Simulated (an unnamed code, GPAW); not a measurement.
**Ballistic transport through CN in line between two Pd chains, from relaxation to T(E)**

Aim: the conductance of CN in line between two Pd chains after relaxation, and whether geometry, basis or functional moves it most.

Main program and level: GPAW 26.7.0 and the unnamed code; unnamed-code plane waves; relaxation of the junction with the lead ends held; PAW set soft_1, in the first sound run; inputs show where later runs differ.

## 1. Set-up

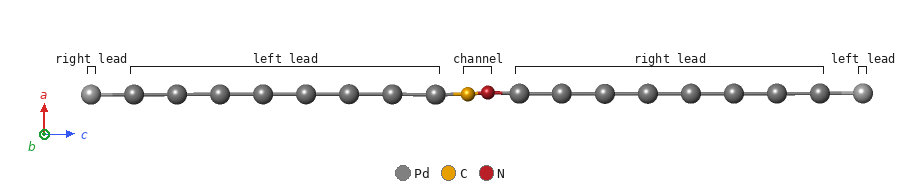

The cell as given, from the side, with the c axis across the page (palladium grey, carbon orange, nitrogen red). Some periodic images of atoms are drawn too.

The cell holds 18 atoms: 16 Pd, 1 C and 1 N. Cell: a = 9.000 Å, b = 9.000 Å, c = 42.373 Å, α = 90.0°, β = 90.0°, γ = 90.0°. Regions: left lead, 8 atoms (8 Pd); channel, 2 atoms (1 C and 1 N); right lead, 8 atoms (8 Pd). Vacuum lies along a and b. The structure is stacked along c, and the current runs across the ab planes.

## 2. Relaxation

Transmission follows bond lengths closely, so the atoms between the held lead ends are relaxed first, from a slightly shaken start that lets symmetry break.

Contents of input.yaml:

```yaml
crystal:
  lattice:
    - [9.0, 0.0, 0.0]
    - [0.0, 9.0, 0.0]
    - [0.0, 0.0, 42.3729]
  atoms:
    - { symbol: Pd, position: [0.5, 0.5, 0.029499987] }
    - { symbol: Pd, position: [0.5, 0.5, 0.0884999611] }
    - { symbol: Pd, position: [0.5, 0.5, 0.1474999351] }
    - { symbol: Pd, position: [0.5, 0.5, 0.2064999091] }
    - { symbol: Pd, position: [0.5, 0.5, 0.2654998832] }
    - { symbol: Pd, position: [0.5, 0.5, 0.3244998572] }
    - { symbol: Pd, position: [0.4985588666, 0.4962330108, 0.3839769124] }
    - { symbol: Pd, position: [0.4963072847, 0.5067130519, 0.4431540763] }
    - { symbol: C, position: [0.4988024569, 0.5019017191, 0.4875013906] }
    - { symbol: "N", position: [0.5094465647, 0.4969224511, 0.5149624456] }
    - { symbol: Pd, position: [0.5017258021, 0.4990681632, 0.5582734707] }
    - { symbol: Pd, position: [0.5016892477, 0.5035874695, 0.6161278324] }
    - { symbol: Pd, position: [0.5, 0.5, 0.6755001428] }
    - { symbol: Pd, position: [0.5, 0.5, 0.7345001168] }
    - { symbol: Pd, position: [0.5, 0.5, 0.7935000909] }
    - { symbol: Pd, position: [0.5, 0.5, 0.8525000649] }
    - { symbol: Pd, position: [0.5, 0.5, 0.9115000389] }
    - { symbol: Pd, position: [0.5, 0.5, 0.970500013] }
kpoints:
  mp_grid: { grid: [1, 1, 2] }
hamiltonian:
  xc: pbe
  pseudopotentials: { kind: paw, paw: { folder: soft_1 } }
scf:
  occupations: { method: fermi_dirac, width: 0.1 }
relax:
  f_tol: 0.03
  max_steps: 80
  constraints: [{ sites: [0, 1, 2, 3, 4, 5, 12, 13, 14, 15, 16, 17] }]
```

The run is started by

```bash
$ dft run input.yaml --threads 4 --pin off --max-ram 8192MiB --backend cpu --events-out ev --progress --plain --runs-dir out
```

Numbers of over 12 decimals in the logs are rounded to 6 here.

Log:

```text
Engine: dft, x86_64-unknown-linux-gnu
Pseudopotentials: kind: paw
Pseudopotential: Pd, paw, valence charge 18, recommended cutoff 420 eV (normal), soft_1/Pd.paw
Pseudopotential: C, paw, valence charge 4, recommended cutoff 420 eV (normal), soft_1/C.paw
Pseudopotential: N, paw, valence charge 5, recommended cutoff 420 eV (normal), soft_1/N.paw
Functional definition: PBE
  parameter kappa = 0.804
  parameter beta = 0.066725
  exchange = pbe_x(kappa = kappa, mu = beta*pi^2/3)
  correlation = pbe_c(beta = beta)
Crystal: 18 atoms, lattice volume = 3432.205 Å³
Basis set: ecut = 420 eV, 67081 PW (Γ), exchange–correlation on 128×128×576 points (8 copies of the dense FFT grid, shifted against one another)
Bands: 179, of which v1, the nominal top of the filled ones, is band 149 counted from 1 (148 counted from 0)
Symmetry: 1 space group operations
Space group: P1 (ITA 1), of the structure as read, at distance tolerance 1.5e-4 Å
k-points: 2
Non-local potential: Pd, projectors of the file, l = 0: 2, l = 1: 2, l = 2: 2, l = 3: 1
Non-local potential: C, projectors of the file, l = 0: 2, l = 1: 2, l = 2: 1
Non-local potential: N, projectors of the file, l = 0: 2, l = 1: 2, l = 2: 1
PAW form: soft (Blöchl's): semilocal exchange-correlation on the pseudo side does not see the compensation charge
PAW one-centre angular grid: Pd, 590 points (default); XC on 64 Gauss nodes
PAW one-centre angular grid: C, 110 points (default); XC on 64 Gauss nodes
PAW one-centre angular grid: N, 110 points (default); XC on 64 Gauss nodes
Initial density: superposition of atomic densities (neutral atoms: chi_scale 0, normalization atom)
Initial wavefunctions: pseudopotential atomic-orbital guess
Functional: x = pbe(κ = 0.804, μ = 0.219515), c = pbe(β = 0.066725)
SCF iter   1: F=—  HF=-112183.666595 eV  |F-HF|=—  |Δ(HF+E_count)|=         —  Δρ=5.19e-2  dr2=1.62e2  ethr=3.10e-3  ⟨swp⟩=11.0  Hψ=1763  notcnv=0
preconditioner: auto → LDOS  [metal: Δε(μ)=0.087 eV  Ē_g=3.427 eV  σ=0.100 eV  W_gap=0.21  n_scr=364 (ndim 8)  ℏωp=8.2 eV  f_vac=0.802  D(μ)=32.67/eV (n_scr^D=120)  β→1.0]
SCF iter   2: F=—  HF=-112167.064982 eV  |F-HF|=—  |Δ(HF+E_count)|=    1.66e1  Δρ=3.94e-2  dr2=4.53e1  ethr=3.10e-3  ⟨swp⟩=9.5  Hψ=1265  notcnv=0  defer=3
SCF iter   3: F=—  HF=-112162.011045 eV  |F-HF|=—  |Δ(HF+E_count)|=    5.05e0  Δρ=1.29e-2  dr2=1.00e1  ethr=3.10e-3  ⟨swp⟩=4.5  Hψ=962  notcnv=0  defer=5
SCF iter   4: F=—  HF=-112161.054165 eV  |F-HF|=—  |Δ(HF+E_count)|=   9.57e-1  Δρ=4.26e-3  dr2=1.10e0  ethr=3.10e-3  ⟨swp⟩=2.0  Hψ=426  notcnv=0  defer=20
SCF iter   5: F=—  HF=-112160.997103 eV  |F-HF|=—  |Δ(HF+E_count)|=   5.71e-2  Δρ=1.63e-3  dr2=2.16e-1  ethr=3.71e-4  ⟨swp⟩=2.0  Hψ=546  notcnv=0  defer=20
SCF iter   6: F=—  HF=-112161.004298 eV  |F-HF|=—  |Δ(HF+E_count)|=   7.19e-3  Δρ=9.23e-4  dr2=5.49e-2  ethr=7.26e-5  ⟨swp⟩=2.5  Hψ=623  notcnv=0  defer=15
SCF iter   7: F=—  HF=-112161.001031 eV  |F-HF|=—  |Δ(HF+E_count)|=   3.27e-3  Δρ=4.71e-4  dr2=1.51e-2  ethr=1.85e-5  ⟨swp⟩=2.0  Hψ=456  notcnv=0  defer=15
SCF iter   8: F=—  HF=-112161.002560 eV  |F-HF|=—  |Δ(HF+E_count)|=   1.53e-3  Δρ=3.43e-4  dr2=8.10e-3  ethr=5.10e-6  ⟨swp⟩=1.0  Hψ=349  notcnv=0  defer=15
SCF iter   9: F=—  HF=-112161.002300 eV  |F-HF|=—  |Δ(HF+E_count)|=   2.61e-4  Δρ=1.49e-4  dr2=1.53e-3  ethr=2.73e-6  ⟨swp⟩=1.0  Hψ=343  notcnv=0  defer=15
SCF iter  10: F=—  HF=-112161.002335 eV  |F-HF|=—  |Δ(HF+E_count)|=   3.48e-5  Δρ=6.50e-5  dr2=3.19e-4  ethr=5.15e-7  ⟨swp⟩=2.0  Hψ=345  notcnv=0  defer=15
SCF iter  11: F=—  HF=-112161.002356 eV  |F-HF|=—  |Δ(HF+E_count)|=   2.17e-5  Δρ=3.43e-5  dr2=1.01e-4  ethr=1.07e-7  ⟨swp⟩=2.0  Hψ=435  notcnv=0  defer=15
SCF iter  12: F=-112161.002344 eV  HF=-112161.002358 eV  |F-HF|=1.33e-5  |Δ(HF+E_count)|=   1.26e-6  Δρ=1.62e-5  dr2=2.04e-5  ethr=7.58e-9  ⟨swp⟩=4.0  Hψ=1273  notcnv=0
SCF 1 converged in 12 iterations: F = -112161.002344 eV  dr2 = 2.04e-5
  greatest PAW one-centre occupation: 1.000 electrons in one spin orbital (limit 2), on the Pd atom at site 10 (counted from 0), in its partial waves of l = 0
relax step   1: F+E_penalty+E_count = -112161.00234435 eV  Δ(F+E_penalty+E_count) = +0.000e0 eV  max|allowed force component| = 2.318e0 eV/Å  Δτ_max = 0.0000 Å  (12 SCF iters, dr2 threshold 2.25e-5 eV, accepted)
Initial density: handed on by an earlier stage of this run
Initial wavefunctions: those handed on with the density
iter 1 solved again at ethr=1.28e-4 eV; its pass at ethr=3.10e-3 eV (dr2=3.80e-1 eV) is discarded
SCF iter   1: F=—  HF=-112161.200838 eV  |F-HF|=—  |Δ(HF+E_count)|=         —  Δρ=3.00e-3  dr2=4.04e-1  ethr=1.28e-4  ⟨swp⟩=1.0  Hψ=1118  notcnv=0  defer=15
preconditioner: auto → LDOS  [metal: Δε(μ)=0.058 eV  Ē_g=4.443 eV  σ=0.100 eV  W_gap=0.14  n_scr=364 (ndim 8)  ℏωp=8.2 eV  f_vac=0.788  D(μ)=51.07/eV (n_scr^D=274)  β→1.0]
SCF iter   2: F=—  HF=-112161.169694 eV  |F-HF|=—  |Δ(HF+E_count)|=   3.11e-2  Δρ=9.53e-4  dr2=4.18e-2  ethr=1.28e-4  ⟨swp⟩=2.0  Hψ=513  notcnv=0  defer=15
SCF iter   3: F=—  HF=-112161.173540 eV  |F-HF|=—  |Δ(HF+E_count)|=   3.85e-3  Δρ=6.80e-4  dr2=2.76e-2  ethr=1.41e-5  ⟨swp⟩=2.0  Hψ=629  notcnv=0  defer=15
SCF iter   4: F=—  HF=-112161.170606 eV  |F-HF|=—  |Δ(HF+E_count)|=   2.93e-3  Δρ=2.92e-4  dr2=5.13e-3  ethr=9.29e-6  ⟨swp⟩=2.0  Hψ=568  notcnv=0  defer=15
SCF iter   5: F=—  HF=-112161.170672 eV  |F-HF|=—  |Δ(HF+E_count)|=   6.64e-5  Δρ=1.31e-4  dr2=1.35e-3  ethr=1.73e-6  ⟨swp⟩=2.0  Hψ=410  notcnv=0  defer=15
SCF iter   6: F=—  HF=-112161.170720 eV  |F-HF|=—  |Δ(HF+E_count)|=   4.83e-5  Δρ=5.92e-5  dr2=2.57e-4  ethr=4.56e-7  ⟨swp⟩=1.5  Hψ=344  notcnv=0  defer=15
SCF iter   7: F=-112161.170700 eV  HF=-112161.170735 eV  |F-HF|=3.46e-5  |Δ(HF+E_count)|=   1.42e-5  Δρ=2.40e-5  dr2=4.63e-5  ethr=3.37e-8  ⟨swp⟩=4.0  Hψ=1246  notcnv=0
SCF 2 converged in 7 iterations: F = -112161.170700 eV  dr2 = 4.63e-5
relax step   2: F+E_penalty+E_count = -112161.17070001 eV  Δ(F+E_penalty+E_count) = -1.684e-1 eV  max|allowed force component| = 1.264e0 eV/Å  Δτ_max = 0.0686 Å  (7 SCF iters, dr2 threshold 1.00e-4 eV, accepted)
iter 1 solved again at ethr=2.30e-4 eV; its pass at ethr=3.10e-3 eV (dr2=6.83e-1 eV) is discarded
SCF iter   1: F=—  HF=-112161.416326 eV  |F-HF|=—  |Δ(HF+E_count)|=         —  Δρ=4.52e-3  dr2=6.77e-1  ethr=2.30e-4  ⟨swp⟩=1.5  Hψ=1202  notcnv=0  defer=15
preconditioner: auto → LDOS  [metal: Δε(μ)=0.021 eV  Ē_g=4.394 eV  σ=0.100 eV  W_gap=0.05  n_scr=364 (ndim 8)  ℏωp=8.2 eV  f_vac=0.787  D(μ)=51.16/eV (n_scr^D=274)  β→1.0]
SCF iter   2: F=—  HF=-112161.352560 eV  |F-HF|=—  |Δ(HF+E_count)|=   6.38e-2  Δρ=2.34e-3  dr2=2.38e-1  ethr=2.28e-4  ⟨swp⟩=3.0  Hψ=886  notcnv=0  defer=15
SCF iter   3: F=—  HF=-112161.297979 eV  |F-HF|=—  |Δ(HF+E_count)|=   5.46e-2  Δρ=7.78e-4  dr2=4.28e-2  ethr=8.01e-5  ⟨swp⟩=2.0  Hψ=646  notcnv=0  defer=15
SCF iter   4: F=—  HF=-112161.297135 eV  |F-HF|=—  |Δ(HF+E_count)|=   8.44e-4  Δρ=4.28e-4  dr2=1.28e-2  ethr=1.44e-5  ⟨swp⟩=2.0  Hψ=495  notcnv=0  defer=15
SCF iter   5: F=—  HF=-112161.296695 eV  |F-HF|=—  |Δ(HF+E_count)|=   4.40e-4  Δρ=2.32e-4  dr2=5.01e-3  ethr=4.31e-6  ⟨swp⟩=2.0  Hψ=345  notcnv=0  defer=15
SCF iter   6: F=—  HF=-112161.296872 eV  |F-HF|=—  |Δ(HF+E_count)|=   1.77e-4  Δρ=8.90e-5  dr2=4.48e-4  ethr=1.69e-6  ⟨swp⟩=1.0  Hψ=343  notcnv=0  defer=15
SCF iter   7: F=—  HF=-112161.296892 eV  |F-HF|=—  |Δ(HF+E_count)|=   2.02e-5  Δρ=4.45e-5  dr2=1.72e-4  ethr=1.51e-7  ⟨swp⟩=2.0  Hψ=488  notcnv=0  defer=15
SCF iter   8: F=-112161.296872 eV  HF=-112161.296904 eV  |F-HF|=3.26e-5  |Δ(HF+E_count)|=   1.21e-5  Δρ=2.60e-5  dr2=4.23e-5  ethr=3.36e-8  ⟨swp⟩=3.5  Hψ=1189  notcnv=0
SCF 3 converged in 8 iterations: F = -112161.296872 eV  dr2 = 4.23e-5
relax step   3: F+E_penalty+E_count = -112161.29687185 eV  Δ(F+E_penalty+E_count) = -1.262e-1 eV  max|allowed force component| = 9.569e-1 eV/Å  Δτ_max = 0.1840 Å  (8 SCF iters, dr2 threshold 9.98e-5 eV, accepted)
[...]
relax step   4: F+E_penalty+E_count = -112161.38766973 eV  Δ(F+E_penalty+E_count) = -9.080e-2 eV  max|allowed force component| = 3.900e-1 eV/Å  Δτ_max = 0.1956 Å  (9 SCF iters, dr2 threshold 1.00e-4 eV, accepted)
[...]
relax step   5: F+E_penalty+E_count = -112161.43445419 eV  Δ(F+E_penalty+E_count) = -4.678e-2 eV  max|allowed force component| = 2.587e-1 eV/Å  Δτ_max = 0.1920 Å  (9 SCF iters, dr2 threshold 2.53e-5 eV, accepted)
[...]
relax step   6: F+E_penalty+E_count = -112161.43634746 eV  Δ(F+E_penalty+E_count) = -1.893e-3 eV  max|allowed force component| = 2.187e-1 eV/Å  Δτ_max = 0.2000 Å  (9 SCF iters, dr2 threshold 1.11e-5 eV, accepted)
[...]
relax step   7: F+E_penalty+E_count = -112161.44979378 eV  Δ(F+E_penalty+E_count) = -1.345e-2 eV  max|allowed force component| = 5.862e-2 eV/Å  Δτ_max = 0.1253 Å  (8 SCF iters, dr2 threshold 2.11e-5 eV, accepted)
[...]
relax step   8: F+E_penalty+E_count = -112161.45129348 eV  Δ(F+E_penalty+E_count) = -1.500e-3 eV  max|allowed force component| = 4.265e-2 eV/Å  Δτ_max = 0.0767 Å  (11 SCF iters, accepted)
SCF iter   1: F=—  HF=-112161.459671 eV  |F-HF|=—  |Δ(HF+E_count)|=         —  Δρ=1.18e-3  dr2=4.15e-2  ethr=8.93e-4  ⟨swp⟩=4.0  Hψ=679  notcnv=0  defer=20
preconditioner: auto → LDOS  [metal: Δε(μ)=0.009 eV  Ē_g=4.337 eV  σ=0.100 eV  W_gap=0.02  n_scr=364 (ndim 8)  ℏωp=8.2 eV  f_vac=0.786  D(μ)=53.24/eV (n_scr^D=306)  β→1.0]
SCF iter   2: F=—  HF=-112161.454167 eV  |F-HF|=—  |Δ(HF+E_count)|=   5.50e-3  Δρ=5.92e-4  dr2=1.59e-2  ethr=1.40e-5  ⟨swp⟩=3.0  Hψ=751  notcnv=0  defer=20
SCF iter   3: F=—  HF=-112161.451088 eV  |F-HF|=—  |Δ(HF+E_count)|=   3.08e-3  Δρ=1.42e-4  dr2=2.28e-3  ethr=5.37e-6  ⟨swp⟩=2.0  Hψ=588  notcnv=0  defer=20
SCF iter   4: F=—  HF=-112161.451060 eV  |F-HF|=—  |Δ(HF+E_count)|=   2.82e-5  Δρ=7.68e-5  dr2=3.56e-4  ethr=7.67e-7  ⟨swp⟩=2.0  Hψ=500  notcnv=0  defer=20
SCF iter   5: F=—  HF=-112161.451080 eV  |F-HF|=—  |Δ(HF+E_count)|=   2.02e-5  Δρ=3.79e-5  dr2=8.88e-5  ethr=1.20e-7  ⟨swp⟩=2.0  Hψ=501  notcnv=0  defer=20
SCF iter   6: F=—  HF=-112161.452654 eV  |F-HF|=—  |Δ(HF+E_count)|=   1.57e-3  Δρ=2.09e-5  dr2=3.38e-5  ethr=2.99e-8  ⟨swp⟩=2.0  Hψ=340  notcnv=0  defer=20
SCF iter   7: F=—  HF=-112161.452657 eV  |F-HF|=—  |Δ(HF+E_count)|=   3.13e-6  Δρ=1.23e-5  dr2=8.77e-6  ethr=1.14e-8  ⟨swp⟩=2.0  Hψ=362  notcnv=0  defer=20
SCF iter   8: F=—  HF=-112161.452656 eV  |F-HF|=—  |Δ(HF+E_count)|=   9.48e-7  Δρ=5.08e-6  dr2=1.63e-6  ethr=2.95e-9  ⟨swp⟩=2.0  Hψ=502  notcnv=0  defer=20
SCF iter   9: F=—  HF=-112161.452656 eV  |F-HF|=—  |Δ(HF+E_count)|=   3.36e-7  Δρ=2.83e-6  dr2=5.63e-7  ethr=5.48e-10  ⟨swp⟩=2.0  Hψ=365  notcnv=0  defer=20
SCF iter  10: F=-112161.452656 eV  HF=-112161.452656 eV  |F-HF|=5.69e-8  |Δ(HF+E_count)|=   1.06e-7  Δρ=1.14e-6  dr2=9.03e-8  ethr=3.37e-11  ⟨swp⟩=3.0  Hψ=1197  notcnv=0
SCF 9 converged in 10 iterations: F = -112161.452656 eV  dr2 = 9.03e-8
relax step   9: F+E_penalty+E_count = -112161.45265639 eV  Δ(F+E_penalty+E_count) = -1.363e-3 eV  max|allowed force component| = 1.867e-2 eV/Å  Δτ_max = 0.0427 Å  (10 SCF iters, accepted)
SCF converged after 10 iterations
Free energy (F): -112161.452656 eV
Harris-Foulkes:  -112161.452656 eV  (|F-HF|=5.69e-8)
Internal energy: -112159.772715 eV  (E = F + TS)
E sigma→0 (E₀):  -112160.612685 eV
Entropy (-TS):   -1.679942 eV (-93.330 meV/atom)
Fermi energy:    -3.567387 eV
--- Per-component energies (eV) ---
  E_band       = -8674.214357
  E_kinetic    = 7412.341310
  E_local      = -103477.257392  (includes V_loc(G=0)·N_el)
  E_nonlocal   = 6035.194005
  E_hartree    = 45569.931962
  E_xc         = -2269.597270
  E_vxc        = -2859.281311  (∫ρ·V_xc dr)
  E_paw        = -61243.808316  (= ΣΔE_a)
  E_vpaw       = -6925.069248  (= ΣTr[D̂ρ^β])
  E_aug_tail   = 0.004681  (compensation charges beyond the density's cutoff)
  E_ewald      = -4186.581694
  E_smearing   = -1.679942  (= −TS)
  E_closure    = 0.000000  (closes the sum)
  Σ components = -112161.452656   (vs F -112161.452656, Δ=0.00e0)
--- Forces (eV/Å), atoms counted from 1 ---
  atom   1  Pd    -0.00008675     0.00047761    -0.00794294
  atom   2  Pd     0.00022876    -0.00132614     0.00256322
  atom   3  Pd    -0.00004065     0.00045043     0.02909877
  atom   4  Pd     0.00001962    -0.00043127    -0.04230258
  atom   5  Pd     0.00271666    -0.02150592     0.07110024
  atom   6  Pd    -0.00355512     0.02304524     0.08878680
  atom   7  Pd    -0.00129525     0.00173958     0.00651892
  atom   8  Pd     0.00026669     0.00858104    -0.01866759
  atom   9  C      0.00129054    -0.00674748     0.00939804
  atom  10  N     -0.00008715    -0.00068763     0.01101349
  atom  11  Pd     0.00240542    -0.00025423    -0.00059408
  atom  12  Pd    -0.00251645     0.00035275     0.00072164
  atom  13  Pd    -0.00049954    -0.00377671    -0.11994507
  atom  14  Pd     0.00174448     0.00338301    -0.05122952
  atom  15  Pd     0.00016266    -0.00074018     0.03502903
  atom  16  Pd    -0.00050054    -0.00180603    -0.02203138
  atom  17  Pd    -0.00014756    -0.00076706     0.00520210
  atom  18  Pd    -0.00006134     0.00004419     0.00318125
  max |Σ_I F_I| component: 9.97e-5 eV/Å
--- Relaxed structure (9 steps of the walk, 9 accepted, 0 SCFs on fresh bases) ---
  F+E_penalty+E_count = -112161.45265639 eV   max|allowed force component| = 1.867e-2 eV/Å
  atoms:
    - { symbol: Pd, position: [0.5, 0.5, 0.029500] }
    - { symbol: Pd, position: [0.5, 0.5, 0.0884999611] }
    - { symbol: Pd, position: [0.5, 0.5, 0.1474999351] }
    - { symbol: Pd, position: [0.5, 0.5, 0.2064999091] }
    - { symbol: Pd, position: [0.5, 0.5, 0.2654998832] }
    - { symbol: Pd, position: [0.5, 0.5, 0.3244998572] }
    - { symbol: Pd, position: [0.506527, 0.448860, 0.383414] }
    - { symbol: Pd, position: [0.488396, 0.576904, 0.438580] }
    - { symbol: C, position: [0.495259, 0.514913, 0.482304] }
    - { symbol: N, position: [0.496549, 0.495193, 0.509894] }
    - { symbol: Pd, position: [0.492340, 0.468123, 0.557656] }
    - { symbol: Pd, position: [0.512018, 0.534186, 0.616300] }
    - { symbol: Pd, position: [0.5, 0.5, 0.6755001428] }
    - { symbol: Pd, position: [0.5, 0.5, 0.7345001168] }
    - { symbol: Pd, position: [0.5, 0.5, 0.7935000909] }
    - { symbol: Pd, position: [0.5, 0.5, 0.8525000649] }
    - { symbol: Pd, position: [0.5, 0.5, 0.9115000389] }
    - { symbol: Pd, position: [0.5, 0.5, 0.970500013] }
```

It took 2.1 min on 4 threads of Intel Xeon Platinum 8488C (Sapphire Rapids), shared host; peak memory 5.2 GiB; 8.2 min of CPU time.

This run has no spin polarisation although its electron count is odd.

Relaxation path:

```tsv
step	energy less that of the first step (eV)	largest force component (eV/Å)
1	0.0000	2.3178
2	-0.1684	1.2639
3	-0.2945	0.9569
4	-0.3853	0.3900
5	-0.4321	0.2587
6	-0.4340	0.2187
7	-0.4475	0.0586
8	-0.4489	0.0427
9	-0.4503	0.0187
```

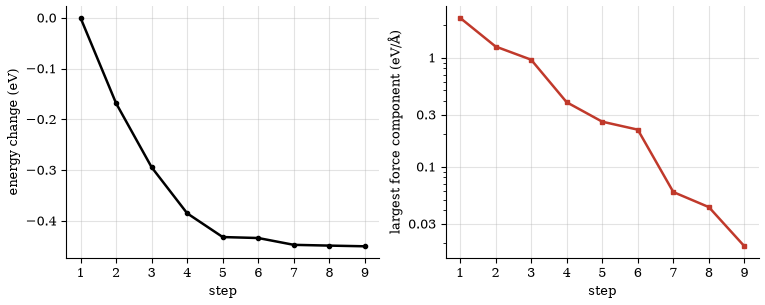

Energy and largest force along the relaxation.

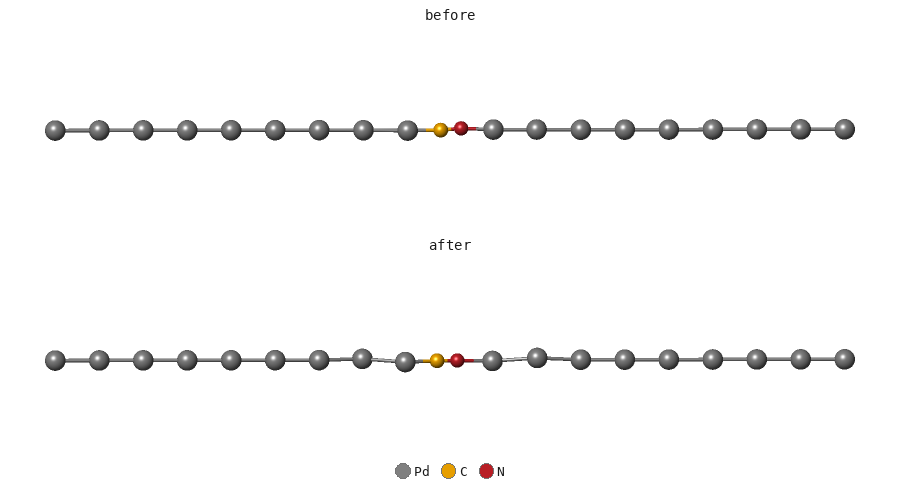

The structure before and after the relaxation, drawn at the same scale.

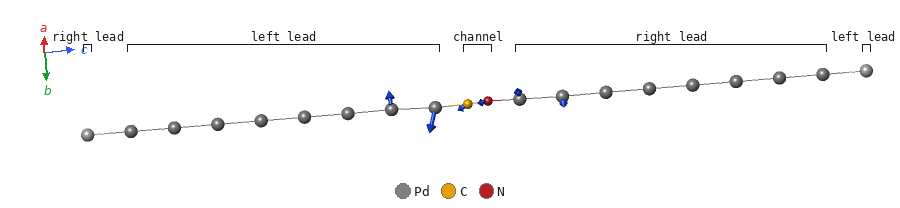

Displacements in the relaxation, exaggerated; the longest in the cell stands for 0.66 Å. Some periodic images of atoms are drawn too.

The atoms that moved most (Å):

```tsv
atom	dx	dy	dz	length
Pd8	-0.071	0.632	-0.194	0.665
Pd7	0.072	-0.426	-0.024	0.433
Pd11	-0.084	-0.279	-0.026	0.292
Pd12	0.093	0.275	0.007	0.291
C9	-0.032	0.117	-0.220	0.251
N10	-0.116	-0.016	-0.215	0.245
```

The relaxed structure:

```cif
data_structure
_symmetry_space_group_name_H-M 'P 1'
_symmetry_Int_Tables_number 1
_cell_length_a 9.0000
_cell_length_b 9.0000
_cell_length_c 42.3729
_cell_angle_alpha 90.000
_cell_angle_beta 90.000
_cell_angle_gamma 90.000
_cell_volume 3432.20
loop_
_atom_site_label
_atom_site_type_symbol
_atom_site_fract_x
_atom_site_fract_y
_atom_site_fract_z
_atom_site_occupancy
Pd1 Pd 0.50000 0.50000 0.02950 1
Pd2 Pd 0.50000 0.50000 0.08850 1
Pd3 Pd 0.50000 0.50000 0.14750 1
Pd4 Pd 0.50000 0.50000 0.20650 1
Pd5 Pd 0.50000 0.50000 0.26550 1
Pd6 Pd 0.50000 0.50000 0.32450 1
Pd7 Pd 0.50653 0.44886 0.38341 1
Pd8 Pd 0.48840 0.57690 0.43858 1
C9 C 0.49526 0.51491 0.48230 1
N10 N 0.49655 0.49519 0.50989 1
Pd11 Pd 0.49234 0.46812 0.55766 1
Pd12 Pd 0.51202 0.53419 0.61630 1
Pd13 Pd 0.50000 0.50000 0.67550 1
Pd14 Pd 0.50000 0.50000 0.73450 1
Pd15 Pd 0.50000 0.50000 0.79350 1
Pd16 Pd 0.50000 0.50000 0.85250 1
Pd17 Pd 0.50000 0.50000 0.91150 1
Pd18 Pd 0.50000 0.50000 0.97050 1
```

Numbers from this step:

```
free energy         : -112161.4527 eV
smearing term TS    : 1.680 eV
symmetry operations : 1
```

The relaxation lowered the energy of the cell by 0.450 eV.

[end of part 1 of 4]

[Logs are printed without paths, hosts, clocks, repeated set-up lines and the standing remarks that a program may print on its own settings, such as how far it seeks lower states.]

[Hosts, paths, dates, database ids (printed as entryN), source tags and the programs' standing remarks are cut or masked in the printed files.]
